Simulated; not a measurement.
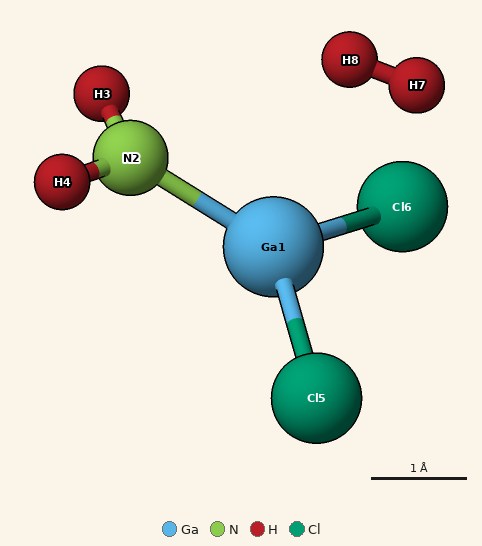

Fig. 1: The input geometry (ball-and-stick view, seen at a tilt; atoms are numbered from 1 in the order of the input). Sticks mark near contacts.

# Nudged elastic band, with input and output: GaNH$_{4}$Cl$_{2}$

- system: GaNH$_{4}$Cl$_{2}$
- method: RKS PBE0-D4/def2-SVP

One setting was made poor on purpose. It belongs to a series of runs on one base structure; here: band between the two ends. Figures and captions count atoms from 1; the log counts them from 0 in places.

## Input file
```yaml
crystal:
  periodic: [false, false, false]
  atoms:
    - { symbol: Ga, position_ang: [-0.010732, -0.191487, 0.334508] }
    - { symbol: "N", position_ang: [0.017565, -0.389884, 2.115929] }
    - { symbol: H, position_ang: [-0.783016, -0.717248, 2.641366] }
    - { symbol: H, position_ang: [0.877537, -0.408426, 2.649119] }
    - { symbol: Cl, position_ang: [1.779505, 0.243978, -0.743751] }
    - { symbol: Cl, position_ang: [-1.826485, -0.427839, -0.762881] }
    - { symbol: H, position_ang: [-0.53916, 2.576431, 0.436202] }
    - { symbol: H, position_ang: [-0.485914, 2.328075, 1.154808] }
basis:
  gaussian: { orbitals: def2-SVP }
hamiltonian:
  xc: pbe0
  dispersion: d4
neb:
  order_check: false
  images: 5
  f_tol: 0.03
  max_iterations: 60
  initial_path: linear
  final_atoms:
    - { symbol: Ga, position_ang: [-0.17741209, 0.70405378, -0.04232269] }
    - { symbol: "N", position_ang: [-0.11228992, 0.30181468, 2.0147765] }
    - { symbol: H, position_ang: [-0.82130409, -0.41004123, 2.202849] }
    - { symbol: H, position_ang: [0.80732033, -0.0975595, 2.2137496] }
    - { symbol: Cl, position_ang: [1.8232307, -0.06653411, -0.47625184] }
    - { symbol: Cl, position_ang: [-1.76223567, -0.73478908, -0.49301043] }
    - { symbol: H, position_ang: [-0.45942144, 2.22279649, -0.23326796] }
    - { symbol: H, position_ang: [-0.26858781, 1.09385896, 2.63877781] }
```

Run on 2 threads of Arm Neoverse V1, 24 GiB of memory available, shared host.

Launched with:
```bash
dft run input.yaml --threads 2 --pin off --max-ram 3072MiB --backend cpu --events-out ev --progress --plain --runs-dir out
```

## Log
```
Engine: dft, aarch64-unknown-linux-gnu
Functional definition: PBE0
  parameter a = 0.25
  parameter kappa = 0.804
  parameter beta = 0.06672455060314922
  exchange = (1 - a)*pbe_x(kappa = kappa, mu = beta*pi^2/3) + a*exact_x
  correlation = pbe_c(beta = beta)
1044 factors; integrals over basis functions are off by at most 3.0e-4 eV
mean field evaluation 1: about -78942.6653 eV, gradient 5.7e1 eV
mean field evaluation 2: about -78926.5711 eV, gradient 9.6e1 eV
mean field evaluation 4: about -78948.8071 eV, gradient 4.9e0 eV
mean field evaluation 8: about -78948.8675 eV, gradient 4.7e-2 eV
mean field -78948.86753073 eV, -2901.3173682899 hartree, gradient 5.7e-5 eV, S^2 0.000000; 0 other end points of the search recorded, 0 dependent functions left out
the calculation of the forces begins
reference -78948.86755775 eV, -2901.3173692829 hartree; 38, 38 occupied and 64, 64 virtual orbitals, 1044 factors
1046 factors; integrals over basis functions are off by at most 1.4e-3 eV
mean field evaluation 16: about -78946.3612 eV, gradient 4.5e1 eV
mean field -78950.14382230 eV, -2901.3642711399 hartree, gradient 2.4e-5 eV, S^2 0.000000; 0 other end points of the search recorded, 0 dependent functions left out
[... from here on the field's lines of each further geometry are left out, up to the last ...]
NEB iter   1: max|band force component| = 4.576e0 eV/Å  barrier→ = 3.4054 eV  barrier← = 4.6890 eV  Δτ_max = 0.2000 Å  (179 SCF iters)
NEB iter   2: max|band force component| = 3.456e0 eV/Å  barrier→ = 1.8070 eV  barrier← = 3.0906 eV  Δτ_max = 0.2000 Å  (145 SCF iters)
NEB iter   3: max|band force component| = 7.059e0 eV/Å  barrier→ = 1.1837 eV  barrier← = 2.4673 eV  Δτ_max = 0.1015 Å  (143 SCF iters)
NEB iter   4: max|band force component| = 1.658e0 eV/Å  barrier→ = 0.7551 eV  barrier← = 2.0387 eV  Δτ_max = 0.2000 Å  (139 SCF iters)
NEB iter   5: max|band force component| = 5.088e0 eV/Å  barrier→ = 0.8469 eV  barrier← = 2.1304 eV  Δτ_max = 0.0891 Å  (142 SCF iters)
NEB iter   6: max|band force component| = 6.060e-1 eV/Å  barrier→ = 0.6380 eV  barrier← = 1.9216 eV  Δτ_max = 0.0880 Å  (143 SCF iters)
NEB iter   7: max|band force component| = 1.351e0 eV/Å  barrier→ = 0.5302 eV  barrier← = 1.8138 eV  CI = image 3  Δτ_max = 0.1689 Å  (142 SCF iters)
NEB iter   8: max|band force component| = 1.030e0 eV/Å  barrier→ = 0.8296 eV  barrier← = 2.1132 eV  CI = image 3  Δτ_max = 0.1158 Å  (142 SCF iters)
NEB iter   9: max|band force component| = 3.210e-1 eV/Å  barrier→ = 0.7579 eV  barrier← = 2.0415 eV  CI = image 3  Δτ_max = 0.0213 Å  (139 SCF iters)
NEB iter  10: max|band force component| = 7.958e-2 eV/Å  barrier→ = 0.7566 eV  barrier← = 2.0402 eV  CI = image 3  Δτ_max = 0.0121 Å  (139 SCF iters)
the calculation of the forces begins
reference -78950.02048439 eV, -2901.3597385555 hartree; 38, 38 occupied and 64, 64 virtual orbitals, 1046 factors
1044 factors; integrals over basis functions are off by at most 8.4e-4 eV
mean field -78948.10601694 eV, -2901.2893831744 hartree, gradient 1.3e-5 eV, S^2 0.000000; 1 other end points of the search recorded, 0 dependent functions left out
the calculation of the forces begins
reference -78948.10604432 eV, -2901.2893841804 hartree; 38, 38 occupied and 64, 64 virtual orbitals, 1044 factors
NEB iter  11: max|band force component| = 2.945e-2 eV/Å  barrier→ = 0.7564 eV  barrier← = 2.0400 eV  CI = image 3  Δτ_max = 0.0000 Å  (248 SCF iters)
```

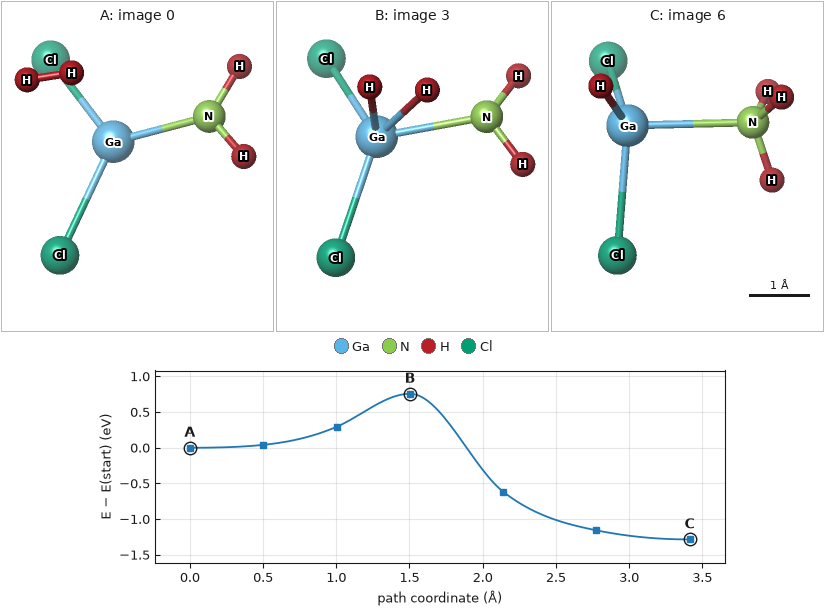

Fig. 2: Images of the last band (counted from 0; ball-and-stick, seen at a tilt) above the energy along the path; the line is a cubic interpolation that uses the forces. The highest image is number 3, 0.756 eV above the start and 2.040 eV above the end (the climbing image); the end lies 1.284 eV below the start. The path is 3.41 Å long. The band converged in 11 iterations.

```
Total energy: -78948.28205946 eV, -2901.2958526175 hartree
Atom 0 at    -0.092046     0.236733     0.140215 Å, force    -0.001776     0.010408     0.013529 eV/Å
Atom 1 at    -0.078999     0.130328     2.069582 Å, force     0.002048    -0.013794     0.005546 eV/Å
Atom 2 at    -0.830584    -0.379774     2.533286 Å, force    -0.002487     0.007286    -0.006645 eV/Å
Atom 3 at     0.802945    -0.073822     2.539250 Å, force     0.000016     0.007856    -0.006566 eV/Å
Atom 4 at     1.821204     0.179504    -0.824617 Å, force     0.000141     0.000391    -0.000311 eV/Å
Atom 5 at    -1.847187    -0.509323    -0.838329 Å, force    -0.000371     0.000283    -0.000218 eV/Å
Atom 6 at    -0.420152     1.973461     0.687794 Å, force    -0.000147     0.001722    -0.016940 eV/Å
Atom 7 at    -0.325880     1.456493     1.518119 Å, force     0.002577    -0.014152     0.011605 eV/Å
Dipole moment:     0.001852    -0.024891     0.737698 e Å
this run last wrote the band of iteration 11 to [file]
```

## The last band as extended XYZ (Å, eV, eV/Å)
```
8
Properties=species:S:1:pos:R:3:forces:R:3 image=0 energy=-78949.03843
Ga   -0.0107   -0.1915    0.3345    0.0004   0.0005   0.0059
N     0.0176   -0.3899    2.1159   -0.0001   0.0000   0.0005
H    -0.7830   -0.7172    2.6414   -0.0007  -0.0029   0.0001
H     0.8775   -0.4084    2.6491    0.0017  -0.0023   0.0002
Cl    1.7795    0.2440   -0.7438    0.0037   0.0006  -0.0019
Cl   -1.8265   -0.4278   -0.7629   -0.0040  -0.0007  -0.0018
H    -0.5392    2.5764    0.4362   -0.0009   0.0060  -0.0160
H    -0.4859    2.3281    1.1548   -0.0001  -0.0013   0.0129
8
Properties=species:S:1:pos:R:3:forces:R:3 image=1 energy=-78948.99732
Ga   -0.0269   -0.1095    0.2840    0.0125  -0.0671   0.0054
N    -0.0077   -0.2547    2.0768    0.0169  -0.0912   0.0312
H    -0.8032   -0.6036    2.5963    0.0016  -0.0386   0.0110
H     0.8555   -0.2924    2.6038    0.0124  -0.0364   0.0111
Cl    1.7708    0.2774   -0.8032   -0.0071   0.0046   0.0115
Cl   -1.8328   -0.3997   -0.8196    0.0049   0.0070   0.0116
H    -0.4972    2.3872    0.6127   -0.0202   0.1086  -0.0472
H    -0.4292    2.0088    1.2747   -0.0211   0.1133  -0.0346
8
Properties=species:S:1:pos:R:3:forces:R:3 image=2 energy=-78948.74361
Ga   -0.0560    0.0448    0.2436    0.0717  -0.3851   0.1814
N    -0.0447   -0.0546    2.0739    0.0540  -0.2890   0.0075
H    -0.8177   -0.5023    2.5515    0.0130  -0.1541   0.0704
H     0.8341   -0.1929    2.5582    0.0433  -0.1484   0.0705
Cl    1.7836    0.2616   -0.8279   -0.0560   0.0710   0.0158
Cl   -1.8406   -0.4189   -0.8427    0.0264   0.0866   0.0163
H    -0.4528    2.1474    0.7018   -0.0582   0.3110  -0.0369
H    -0.3766    1.7287    1.3669   -0.0942   0.5080  -0.3251
8
Properties=species:S:1:pos:R:3:forces:R:3 image=3 energy=-78948.28203
Ga   -0.0920    0.2367    0.1402   -0.0018   0.0104   0.0135
N    -0.0790    0.1303    2.0696    0.0020  -0.0138   0.0055
H    -0.8306   -0.3798    2.5333   -0.0025   0.0073  -0.0066
H     0.8029   -0.0738    2.5393    0.0000   0.0079  -0.0066
Cl    1.8212    0.1795   -0.8246    0.0001   0.0004  -0.0003
Cl   -1.8472   -0.5093   -0.8383   -0.0004   0.0003  -0.0002
H    -0.4202    1.9735    0.6878   -0.0001   0.0017  -0.0169
H    -0.3259    1.4565    1.5181    0.0026  -0.0142   0.0116
8
Properties=species:S:1:pos:R:3:forces:R:3 image=4 energy=-78949.65538
Ga   -0.1343    0.4638   -0.0075   -0.1201   0.6483  -0.4240
N    -0.0888    0.1836    2.0467   -0.0235   0.1222  -0.0559
H    -0.8455   -0.3202    2.5109   -0.0372   0.1447  -0.0756
H     0.7957   -0.0127    2.5167   -0.0172   0.1491  -0.0756
Cl    1.8385    0.1008   -0.8074    0.0424  -0.1934   0.0412
Cl   -1.8351   -0.5892   -0.8208    0.0302  -0.1957   0.0412
H    -0.4209    1.9816    0.4444   -0.0029   0.0271  -0.6588
H    -0.2802    1.2058    1.9424    0.1282  -0.7023   1.2075
8
Properties=species:S:1:pos:R:3:forces:R:3 image=5 energy=-78950.19486
Ga   -0.1613    0.6092   -0.0471   -0.0187   0.1004  -0.0279
N    -0.0972    0.2273    2.0230   -0.0049   0.0263  -0.0146
H    -0.8291   -0.3855    2.3849    0.0113  -0.0464  -0.0875
H     0.8045   -0.0794    2.3908    0.0068  -0.0471  -0.0875
Cl    1.8229    0.0067   -0.7030   -0.0117  -0.0612   0.0699
Cl   -1.7865   -0.6715   -0.7167    0.0326  -0.0529   0.0702
H    -0.4485    2.1344    0.1325   -0.0190   0.1053  -0.2097
H    -0.2755    1.1723    2.3610    0.0036  -0.0244   0.2871
8
Properties=species:S:1:pos:R:3:forces:R:3 image=6 energy=-78950.32202
Ga   -0.1781    0.7013   -0.0432    0.0019  -0.0117   0.0010
N    -0.1117    0.3046    2.0150   -0.0026   0.0133   0.0042
H    -0.8204   -0.4070    2.2053    0.0066   0.0007   0.0010
H     0.8081   -0.0940    2.2145   -0.0066  -0.0022   0.0004
Cl    1.8226   -0.0698   -0.4761   -0.0055   0.0000  -0.0009
Cl   -1.7627   -0.7392   -0.4891    0.0057   0.0024  -0.0009
H    -0.4606    2.2195   -0.2380   -0.0014   0.0055   0.0029
H    -0.2679    1.0982    2.6369    0.0018  -0.0081  -0.0076
```

## Key numbers

| quantity | value |
| --- | --- |
| outcome | converged |
| barrier, forward | 0.756 eV |
| barrier, backward | 2.040 eV |
| wall time | 2.7 min (CPU time 5.2 min) |
| peak memory | 0.25 GiB |

## Notes

A deliberately poor setting: straight start. The order of the saddle point was not checked.
